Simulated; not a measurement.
# Vibrational modes of TlAgI₂

TlAgI₂ in the tetragonal space group P4̄m2; a = 4.751 Å and c = 7.662 Å. Drawn is one of the zone-centre modes. The arrows give direction and relative size of each atom's displacement. Modes computed with PBEsol by linear response (a plane-wave cutoff of 420 eV and 6 × 6 × 4 k-points), at the computed lattice constants.

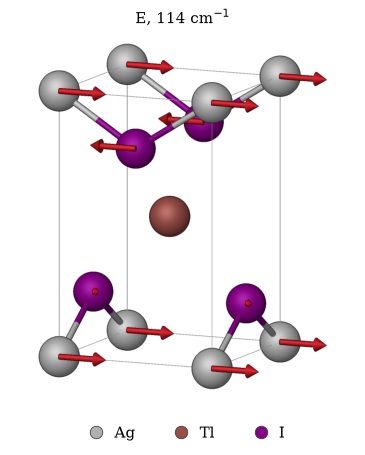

The E mode at 114 cm⁻¹ is twofold, so the motion can also point elsewhere; in it the Tl atom stays at rest and the Ag atom and the I atoms move. The electric field that a polar vibration sets up near the zone centre splits off a longitudinal mode at a higher frequency, which isn't drawn here.

The structure was drawn up for calculations; no measured crystal of this kind stands behind it.

Cost of the run (DFPT phonons, PBEsol, TlAgI2, 4 atoms, k-mesh 6×6×4, cutoff 420 eV): 90 s of wall time on 2 threads of AMD EPYC 9R45 (Zen 5), shared host.
